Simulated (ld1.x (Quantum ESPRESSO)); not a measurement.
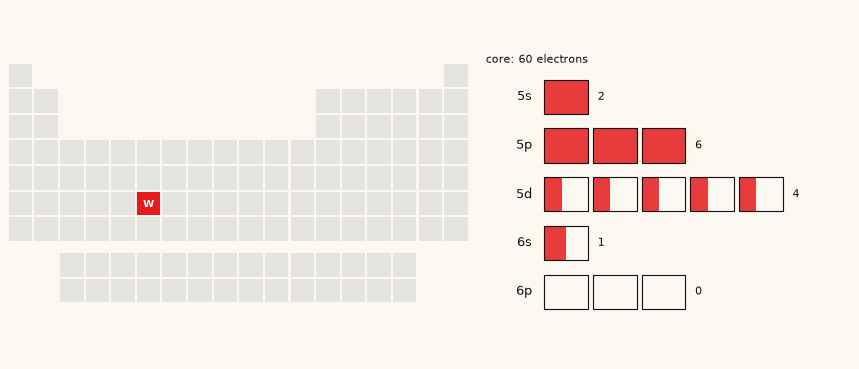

Figure 1. Left, the place of tungsten in the periodic table; right, the valence shells of the reference configuration: a box for each of the 2l + 1 orbitals, shaded by the share of the shell that is filled, with the electron count at the right.

**Run report: W, pseudopotential generation (part 1 of 2)**

Tungsten (W, Z = 74), core [Kr] 4d10 4f14, reference valence 5s2 5p6 5d4 6s1 6p0 (an ion of charge +1), valence charge 14. Computed at this level: PAW potential, PW91, scalar-relativistic, made with ld1.x (Quantum ESPRESSO) 7.5.

## Input file
```
 &input
   title='W', zed=74., rel=1, dft='PW91', iswitch=3,
   config='[Xe] 4f14 5d4 6s1 6p0',
   nld=3, rlderiv=2.90, eminld=-8.0, emaxld=5.0, deld=0.04
 /
 &inputp
   pseudotype=3, lpaw=.true., tm=.true., lloc=-1, rcloc=2.15,
   nlcc=.true., new_core_ps=.true., rcore=1.15,
   which_augfun='BESSEL', rmatch_augfun=1.05,
   file_pseudopw='W.UPF', file_wfcaegen='ae.wfc', file_wfcncgen='nc.wfc', file_beta='beta', file_chi='chi', file_wfcusgen='us.wfc'
 /
6
5S  1  0   2.00   0.00  1.35  1.70  0.0
6S  2  0   1.00   0.00  1.35  1.70  0.0
5P  2  1   6.00   0.00  1.90  2.65  0.0
6P  3  1   0.00   0.00  1.90  2.65  0.0
5D  3  2   4.00   0.00  2.00  2.35  0.0
5D  3  2   0.00  -0.10  2.00  2.35  0.0
 &test
   configts(1)='5s2 5p6 5d4 6s1 6p0'
 /
```

## Input of the test run
```
 &input
   title='W', zed=74., rel=1, dft='PW91', iswitch=2,
   config='[Xe] 4f14 5d4 6s1 6p0'
 /
 &test
   file_pseudo='W.UPF', nconf=8,
   configts(1)='5s2 5p6 5d4 6s1 6p0',
   configts(2)='5s2 5p6 5d4 6s2 6p0',
   configts(3)='5s2 5p6 5d4 6s0 6p0',
   configts(4)='5s2 5p6 5d3 6s0 6p0',
   configts(5)='5s2 5p6 5d2 6s0 6p0',
   configts(6)='5s2 5p6 5d4 6s0 6p2',
   configts(7)='5s2 5p6 5d4.5 6s1.5 6p0',
   configts(8)='5s2 5p6 5d4 6s1.5 6p0'
 /
```

Hardware: 1 CPU thread, shared host.

Command:
```bash
ld1.x < W.in > W.out
```

## Log
```
     Program LD1 v.7.5
     --------------------------- All-electron run ----------------------------

     W
     scalar relativistic calculation

     atomic number is 74.00
     dft =PW91   lsd =0 sic =0 latt =0  beta=0.20 tr2=1.0E-14
     Exchange-correlation= PW91
                           (   1   4   2   2   0   0   0)
     mesh =1273 r(mesh) =  99.08072 a.u. xmin = -7.00 dx = 0.01250
     1 Ry =  13.60569312 eV, c = 137.03599908

     n l     nl                  e(Ry)          e(Ha)          e(eV)
     1 0     1S 1( 2.00)     -5109.0212     -2554.5106    -69511.7750
     2 0     2S 1( 2.00)      -882.2610      -441.1305    -12003.7730
     2 1     2P 1( 6.00)      -771.6021      -385.8011    -10498.1815
     3 0     3S 1( 2.00)      -203.6130      -101.8065     -2770.2957
     3 1     3P 1( 6.00)      -170.8491       -85.4246     -2324.5207
     4 0     4S 1( 2.00)       -42.4398       -21.2199      -577.4227
     4 1     4P 1( 6.00)       -31.6940       -15.8470      -431.2189
     3 2     3D 1(10.00)      -133.1793       -66.5896     -1811.9963
     5 0     5S 1( 2.00)        -6.3687        -3.1843       -86.6504
     5 1     5P 1( 6.00)        -3.7327        -1.8664       -50.7865
     4 2     4D 1(10.00)       -18.0794        -9.0397      -245.9830
     4 3     4F 1(14.00)        -2.9969        -1.4985       -40.7751
     5 2     5D 1( 4.00)        -0.8671        -0.4336       -11.7978
     6 0     6S 1( 1.00)        -0.9005        -0.4502       -12.2513
     6 1     6P 1( 0.00)        -0.5050        -0.2525        -6.8711

     final scf error:  7.9E-15 reached in  30 iterations

     Etot =  -32287.642557 Ry,  -16143.821278 Ha, -439295.756291 eV

     Ekin =   35583.202466 Ry,   17791.601233 Ha,  484134.133085 eV
     Encl =  -79795.738449 Ry,  -39897.869225 Ha,-1085676.329865 eV
     Eh   =   12573.168864 Ry,    6286.584432 Ha,  171066.677146 eV
     Exc  =    -648.275437 Ry,    -324.137719 Ha,   -8820.236657 eV

     normalization and overlap integrals

     s(1S/1S) =  1.000000  <r> =   0.0183  <r2> =    0.0005  r(max) =   0.0115
     s(2S/2S) =  1.000000  <r> =   0.0776  <r2> =    0.0071  r(max) =   0.0653
     s(2P/2P) =  1.000000  <r> =   0.0694  <r2> =    0.0059  r(max) =   0.0541
     s(3S/3S) =  1.000000  <r> =   0.2010  <r2> =    0.0462  r(max) =   0.1842
     s(3P/3P) =  1.000000  <r> =   0.2013  <r2> =    0.0470  r(max) =   0.1842
     s(4S/4S) =  1.000000  <r> =   0.4495  <r2> =    0.2281  r(max) =   0.4204
     s(4P/4P) =  1.000000  <r> =   0.4780  <r2> =    0.2599  r(max) =   0.4419
     s(3D/3D) =  1.000000  <r> =   0.1824  <r2> =    0.0390  r(max) =   0.1490
     s(5S/5S) =  1.000000  <r> =   1.0671  <r2> =    1.2798  r(max) =   0.9593
     s(5P/5P) =  1.000000  <r> =   1.2491  <r2> =    1.7701  r(max) =   1.0870
     s(4D/4D) =  1.000000  <r> =   0.5113  <r2> =    0.3030  r(max) =   0.4531
     s(4F/4F) =  1.000000  <r> =   0.6078  <r2> =    0.4644  r(max) =   0.4310
     s(5D/5D) =  1.000000  <r> =   1.9649  <r2> =    4.6144  r(max) =   1.4858
     s(6S/6S) =  1.000000  <r> =   2.9577  <r2> =    9.8807  r(max) =   2.5752
     s(6P/6P) =  1.000000  <r> =   3.9435  <r2> =   17.6305  r(max) =   3.3482

     ------------------------ End of All-electron run ------------------------

     --------------------- Generating PAW atomic setup --------------------

      Generating local potential from pseudized AE potential:
      Matching radius rcloc =   2.1500

      Local pseudo, rcloc= 2.162 Estimated cut-off energy=     5.14 Ry

      Computing core charge for nlcc:

       r > 1.16 : true rho core
      Core charge pseudized with two Bessel functions
      Integrated core pseudo-charge :  11.36
      Wfc-us  5S rcutus= 1.684  Estimated cut-off energy=    19.44 Ry
      Wfc-us  6S rcutus= 1.684  Estimated cut-off energy=    39.01 Ry
      Wfc-us  5P rcutus= 2.640  Estimated cut-off energy=    12.92 Ry
      Wfc-us  6P rcutus= 2.640  Estimated cut-off energy=    10.05 Ry
      Wfc-us  5D rcutus= 2.330  Estimated cut-off energy=    21.36 Ry
      Wfc-us  5D rcutus= 2.330  Estimated cut-off energy=    27.15 Ry

     Required augmentation: BESSEL   radius:    1.050000
     Suggested rho cutoff for augmentation:  88.33 Ry

     Estimated PAW energy = -762.021874 Ryd

     The PAW screened D coefficients
     2.61674     1.76436     0.00000     0.00000     0.00000     0.00000
     1.76436     0.67498     0.00000     0.00000     0.00000     0.00000
     0.00000     0.00000    -2.90211    -0.50396     0.00000     0.00000
     0.00000     0.00000    -0.50396     0.14002     0.00000     0.00000
     0.00000     0.00000     0.00000     0.00000    -0.49793    -0.30825
     0.00000     0.00000     0.00000     0.00000    -0.30825    -0.19060

     The PAW descreened D coefficients (US)
    -2.19182    -1.31034     0.00000     0.00000     0.00000     0.00000
    -1.31034    -1.01858     0.00000     0.00000     0.00000     0.00000
     0.00000     0.00000     7.87625     2.62898     0.00000     0.00000
     0.00000     0.00000     2.62898     0.36124     0.00000     0.00000
     0.00000     0.00000     0.00000     0.00000     1.98847     1.41259
     0.00000     0.00000     0.00000     0.00000     1.41259     0.99954

     ------------------- End of pseudopotential generation -------------------

     --------------------------- All-electron run ----------------------------

     W
     scalar relativistic calculation

     atomic number is 74.00
     dft = SLA  PW   GGX  GGC   lsd =0 sic =0 latt =0  beta=0.20 tr2=1.0E-14
     Exchange-correlation=  SLA  PW   GGX  GGC
                           (   1   4   2   2   0   0   0)
     mesh =1273 r(mesh) =  99.08072 a.u. xmin = -7.00 dx = 0.01250
     1 Ry =  13.60569312 eV, c = 137.03599908

     n l     nl                  e(Ry)          e(Ha)          e(eV)
     1 0     1S 1( 2.00)     -5109.0212     -2554.5106    -69511.7750
     2 0     2S 1( 2.00)      -882.2610      -441.1305    -12003.7730
     2 1     2P 1( 6.00)      -771.6021      -385.8011    -10498.1815
     3 0     3S 1( 2.00)      -203.6130      -101.8065     -2770.2957
     3 1     3P 1( 6.00)      -170.8491       -85.4246     -2324.5207
     4 0     4S 1( 2.00)       -42.4398       -21.2199      -577.4227
     4 1     4P 1( 6.00)       -31.6940       -15.8470      -431.2189
     3 2     3D 1(10.00)      -133.1793       -66.5896     -1811.9963
     5 0     5S 1( 2.00)        -6.3687        -3.1843       -86.6504
     5 1     5P 1( 6.00)        -3.7327        -1.8664       -50.7865
     4 2     4D 1(10.00)       -18.0794        -9.0397      -245.9830
     4 3     4F 1(14.00)        -2.9969        -1.4985       -40.7751
     5 2     5D 1( 4.00)        -0.8671        -0.4336       -11.7978
     6 0     6S 1( 1.00)        -0.9005        -0.4502       -12.2513
     6 1     6P 1( 0.00)        -0.5050        -0.2525        -6.8711

     final scf error:  7.9E-15 reached in  30 iterations

     Etot =  -32287.642557 Ry,  -16143.821278 Ha, -439295.756291 eV

     Ekin =   35583.202466 Ry,   17791.601233 Ha,  484134.133085 eV
     Encl =  -79795.738449 Ry,  -39897.869225 Ha,-1085676.329865 eV
     Eh   =   12573.168864 Ry,    6286.584432 Ha,  171066.677146 eV
     Exc  =    -648.275437 Ry,    -324.137719 Ha,   -8820.236657 eV

     normalization and overlap integrals

     s(1S/1S) =  1.000000  <r> =   0.0183  <r2> =    0.0005  r(max) =   0.0115
     s(2S/2S) =  1.000000  <r> =   0.0776  <r2> =    0.0071  r(max) =   0.0653
     s(2P/2P) =  1.000000  <r> =   0.0694  <r2> =    0.0059  r(max) =   0.0541
     s(3S/3S) =  1.000000  <r> =   0.2010  <r2> =    0.0462  r(max) =   0.1842
     s(3P/3P) =  1.000000  <r> =   0.2013  <r2> =    0.0470  r(max) =   0.1842
     s(4S/4S) =  1.000000  <r> =   0.4495  <r2> =    0.2281  r(max) =   0.4204
     s(4P/4P) =  1.000000  <r> =   0.4780  <r2> =    0.2599  r(max) =   0.4419
     s(3D/3D) =  1.000000  <r> =   0.1824  <r2> =    0.0390  r(max) =   0.1490
     s(5S/5S) =  1.000000  <r> =   1.0671  <r2> =    1.2798  r(max) =   0.9593
     s(5P/5P) =  1.000000  <r> =   1.2491  <r2> =    1.7701  r(max) =   1.0870
     s(4D/4D) =  1.000000  <r> =   0.5113  <r2> =    0.3030  r(max) =   0.4531
     s(4F/4F) =  1.000000  <r> =   0.6078  <r2> =    0.4644  r(max) =   0.4310
     s(5D/5D) =  1.000000  <r> =   1.9649  <r2> =    4.6144  r(max) =   1.4858
     s(6S/6S) =  1.000000  <r> =   2.9577  <r2> =    9.8807  r(max) =   2.5752
     s(6P/6P) =  1.000000  <r> =   3.9435  <r2> =   17.6305  r(max) =   3.3482

     ------------------------ End of All-electron run ------------------------

     Computing logarithmic derivative in   2.89998

       Warning: n=3, l=1 expected 1 nodes, found 0
       Setting wfc to zero for this iteration
       (This warning will only be printed once per wavefunction)

       Zero norm: self consistency problem; state:  5 (l=  1, j=0.0)
     Computing logarithmic derivative in   2.89998
     Computing the partial wave expansion
     R is outside the sphere for l=    0 j= 0.00
     R is outside the sphere for l=    0 j= 0.00
     R is outside the sphere for l=    1 j= 0.00
     R is outside the sphere for l=    1 j= 0.00
     R is outside the sphere for l=    2 j= 0.00
     R is outside the sphere for l=    2 j= 0.00

     ---------------------- Testing the pseudopotential ----------------------

     W
     scalar relativistic calculation

     atomic number is 74.00   valence charge is 14.00
     dft = SLA  PW   GGX  GGC   lsd =0 sic =0 latt =0  beta=0.20 tr2=1.0E-14
     mesh =1273 r(mesh) =  99.08072 xmin = -7.00 dx = 0.01250

     n l     nl             e AE (Ry)        e PS (Ry)    De AE-PS (Ry)
     1 0     5S   1( 2.00)       -6.36869       -6.36865       -0.00004
     2 1     5P   1( 6.00)       -3.73274       -3.73277        0.00003
     3 2     5D   1( 4.00)       -0.86712       -0.86712       -0.00000
     2 0     6S   1( 1.00)       -0.90045       -0.90045       -0.00000
     3 1     6P   1( 0.00)       -0.50502       -0.50502        0.00000

     eps = 7.3E-15  iter = 72

     Etot =  -32287.642557 Ry,  -16143.821278 Ha, -439295.756291 eV
     Etotps =  -762.021876 Ry,    -381.010938 Ha,  -10367.835795 eV

     Ekin =     255.792958 Ry,     127.896479 Ha,    3480.240488 eV
     Encl =    -469.663392 Ry,    -234.831696 Ha,   -6390.095976 eV
     Ehrt =     100.124125 Ry,      50.062062 Ha,    1362.258115 eV
     Ecxc =    -648.275567 Ry,    -324.137783 Ha,   -8820.238423 eV
     (Ecc =     -25.099195 Ry,     -12.549598 Ha,    -341.491947 eV)

     ---------------------- End of pseudopotential test ----------------------
```

## Output of the test run (extracts)
```
     ---------------------- Testing the pseudopotential ----------------------

     W
     scalar relativistic calculation

     atomic number is 74.00   valence charge is 14.00
     dft =SLA  PW   GGX  GGC   lsd =0 sic =0 latt =0  beta=0.20 tr2=1.0E-14
     mesh =1273 r(mesh) =  99.08072 xmin = -7.00 dx = 0.01250

     n l     nl             e AE (Ry)        e PS (Ry)    De AE-PS (Ry)
     1 0     5S   1( 2.00)       -6.36869       -6.36865       -0.00004
     2 1     5P   1( 6.00)       -3.73274       -3.73277        0.00003
     3 2     5D   1( 4.00)       -0.86712       -0.86712       -0.00000
     2 0     6S   1( 1.00)       -0.90045       -0.90045       -0.00000
     3 1     6P   1( 0.00)       -0.50502       -0.50502        0.00000

     eps = 5.9E-15  iter = 75

     Etot =  -32287.642557 Ry,  -16143.821278 Ha, -439295.756291 eV
     Etotps =  -762.021875 Ry,    -381.010938 Ha,  -10367.835787 eV

     Ekin =     255.792985 Ry,     127.896493 Ha,    3480.240857 eV
     Encl =    -469.663417 Ry,    -234.831708 Ha,   -6390.096317 eV
     Ehrt =     100.124123 Ry,      50.062062 Ha,    1362.258097 eV
     Ecxc =    -648.275567 Ry,    -324.137784 Ha,   -8820.238424 eV
     (Ecc =     -25.099195 Ry,     -12.549598 Ha,    -341.491947 eV)

     ---------------------- End of pseudopotential test ----------------------

     ---------------------- Testing the pseudopotential ----------------------

     W
     scalar relativistic calculation

     atomic number is 74.00   valence charge is 14.00
     dft =SLA  PW   GGX  GGC   lsd =0 sic =0 latt =0  beta=0.20 tr2=1.0E-14
     mesh =1273 r(mesh) =  99.08072 xmin = -7.00 dx = 0.01250

     n l     nl             e AE (Ry)        e PS (Ry)    De AE-PS (Ry)
     1 0     5S   1( 2.00)       -5.81690       -5.79446       -0.02244  !
     2 1     5P   1( 6.00)       -3.17930       -3.20958        0.03028  !
     3 2     5D   1( 4.00)       -0.33334       -0.33451        0.00116
     2 0     6S   1( 2.00)       -0.42390       -0.42266       -0.00124
     3 1     6P   1( 0.00)       -0.10383       -0.10397        0.00014

     eps = 9.3E-15  iter = 65

     Etot =  -32288.300122 Ry,  -16144.150061 Ha, -439304.702924 eV
     Etotps =  -762.678925 Ry,    -381.339463 Ha,  -10376.775406 eV
     dEtot_ae =      -0.657565 Ry
     dEtot_ps =      -0.657050 Ry,   Delta E=      -0.000515 Ry

     Ekin =     260.897935 Ry,     130.448968 Ha,    3549.697243 eV
     Encl =    -482.234831 Ry,    -241.117416 Ha,   -6561.139131 eV
     Ehrt =     107.355947 Ry,      53.677974 Ha,    1460.652070 eV
     Ecxc =    -648.697976 Ry,    -324.348988 Ha,   -8825.985589 eV
     (Ecc =     -25.099195 Ry,     -12.549598 Ha,    -341.491947 eV)

     ---------------------- End of pseudopotential test ----------------------

     ---------------------- Testing the pseudopotential ----------------------

     W
     scalar relativistic calculation

     atomic number is 74.00   valence charge is 14.00
     dft =SLA  PW   GGX  GGC   lsd =0 sic =0 latt =0  beta=0.20 tr2=1.0E-14
     mesh =1273 r(mesh) =  99.08072 xmin = -7.00 dx = 0.01250

     n l     nl             e AE (Ry)        e PS (Ry)    De AE-PS (Ry)
     1 0     5S   1( 2.00)       -7.00073       -7.03007        0.02933  !
     2 1     5P   1( 6.00)       -4.36431       -4.33270       -0.03161  !
     3 2     5D   1( 4.00)       -1.46666       -1.46693        0.00027
     2 0     6S   1( 0.00)       -1.42223       -1.42553        0.00330
     3 1     6P   1( 0.00)       -0.96160       -0.96160        0.00000

     eps = 5.5E-15  iter = 48

     Etot =  -32286.485154 Ry,  -16143.242577 Ha, -439280.009028 eV
     Etotps =  -760.862673 Ry,    -380.431336 Ha,  -10352.064034 eV
     dEtot_ae =       1.157402 Ry
     dEtot_ps =       1.159202 Ry,   Delta E=      -0.001800 Ry

     Ekin =     248.935325 Ry,     124.467662 Ha,    3386.937638 eV
     Encl =    -454.441439 Ry,    -227.220720 Ha,   -6182.990767 eV
     Ehrt =      92.440126 Ry,      46.220063 Ha,    1257.711981 eV
     Ecxc =    -647.796684 Ry,    -323.898342 Ha,   -8813.722887 eV
     (Ecc =     -25.099195 Ry,     -12.549598 Ha,    -341.491947 eV)

     ---------------------- End of pseudopotential test ----------------------

     ---------------------- Testing the pseudopotential ----------------------

     W
     scalar relativistic calculation

     atomic number is 74.00   valence charge is 14.00
     dft =SLA  PW   GGX  GGC   lsd =0 sic =0 latt =0  beta=0.20 tr2=1.0E-14
     mesh =1273 r(mesh) =  99.08072 xmin = -7.00 dx = 0.01250

     n l     nl             e AE (Ry)        e PS (Ry)    De AE-PS (Ry)
     1 0     5S   1( 2.00)       -7.94276       -7.97789        0.03513  !
     2 1     5P   1( 6.00)       -5.28568       -5.26128       -0.02439  !
     3 2     5D   1( 3.00)       -2.29225       -2.29453        0.00228
     2 0     6S   1( 0.00)       -2.08759       -2.09405        0.00646  !
     3 1     6P   1( 0.00)       -1.53927       -1.53927        0.00000

     eps = 8.0E-15  iter =102

     Etot =  -32284.613983 Ry,  -16142.306991 Ha, -439254.550447 eV
     Etotps =  -758.990185 Ry,    -379.495093 Ha,  -10326.587543 eV
     dEtot_ae =       3.028574 Ry
     dEtot_ps =       3.031690 Ry,   Delta E=      -0.003116 Ry

     Ekin =     246.482221 Ry,     123.241110 Ha,    3353.561453 eV
     Encl =    -440.387655 Ry,    -220.193828 Ha,   -5991.779290 eV
     Ehrt =      81.843554 Ry,      40.921777 Ha,    1113.538279 eV
     Ecxc =    -646.928305 Ry,    -323.464152 Ha,   -8801.907985 eV
     (Ecc =     -25.099195 Ry,     -12.549598 Ha,    -341.491947 eV)

     ---------------------- End of pseudopotential test ----------------------

     ---------------------- Testing the pseudopotential ----------------------

     W
     scalar relativistic calculation

     atomic number is 74.00   valence charge is 14.00
     dft =SLA  PW   GGX  GGC   lsd =0 sic =0 latt =0  beta=0.20 tr2=1.0E-14
     mesh =1273 r(mesh) =  99.08072 xmin = -7.00 dx = 0.01250

     n l     nl             e AE (Ry)        e PS (Ry)    De AE-PS (Ry)
     1 0     5S   1( 2.00)       -8.98534       -9.01452        0.02918  !
     2 1     5P   1( 6.00)       -6.30019       -6.31726        0.01707  !
     3 2     5D   1( 2.00)       -3.20413       -3.21435        0.01023  !
     2 0     6S   1( 0.00)       -2.81795       -2.83411        0.01616  !
     3 1     6P   1( 0.00)       -2.18529       -0.99719       -1.18810  !

     eps = 9.8E-15  iter = 27

     Etot =  -32281.872853 Ry,  -16140.936426 Ha, -439217.255470 eV
     Etotps =  -756.243067 Ry,    -378.121534 Ha,  -10289.211096 eV
     dEtot_ae =       5.769704 Ry
     dEtot_ps =       5.778808 Ry,   Delta E=      -0.009104 Ry

     Ekin =     246.158783 Ry,     123.079392 Ha,    3349.160865 eV
     Encl =    -427.334451 Ry,    -213.667225 Ha,   -5814.181398 eV
     Ehrt =      70.866463 Ry,      35.433231 Ha,     964.187342 eV
     Ecxc =    -645.933862 Ry,    -322.966931 Ha,   -8788.377904 eV
     (Ecc =     -25.099195 Ry,     -12.549598 Ha,    -341.491947 eV)

     ---------------------- End of pseudopotential test ----------------------
```

(Continued in part 2.) Outcome of the run: generated, but the overlap operator is not positive, so unusable; ld1.x warns of wrong node counts.

The calculation behind this took 4.1 s on one thread (processor not recorded).
